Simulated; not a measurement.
# Short-range order in 62SiO₂–36CaO–2P₂O₅ (mol %) glass

A 62SiO₂–36CaO–2P₂O₅ (mol %) glass at 2.64 g/cm³. 123 atoms were held at 4000 K as a melt, then quenched to 300 K at 25 K/ps, with the pair potential of Pedone and co-workers (2006). After that the atoms were relaxed with revPBE in the fixed cell. At this density revPBE finds a pressure of 1.8 GPa: the cell would rather grow. g(r) compares the number of pairs at each distance with that of a uniform spread of atoms, here smoothed by 0.05 Å. Other pairs aren't drawn.

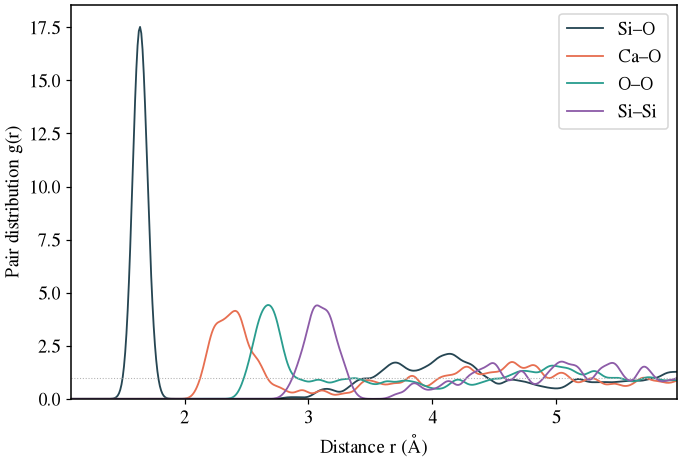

The Si–O bonds average 1.65 Å, with a spread of 0.03 Å, and no Si–O pair lies between 1.74 and 2.84 Å, so neighbours can be counted without a choice of cutoff: every Si atom has four. g(r) of Ca–O peaks at 2.4 Å. Counted to 3.2 Å, a Ca atom has 6.1 O neighbours on average, and 0.1 Å less or more makes that 5.9 or 6.2. The curves end at 6.0 Å, half the width of the periodic box.

Unless a measurement is named, the values are calculated.

The run (relaxation of atoms, revPBE, Ca16Si28P2O77, 123 atoms, k-mesh 1×1×1, cutoff 420 eV) took 2.3 min on 4 threads of Intel Xeon 6975P-C (Granite Rapids), shared host.
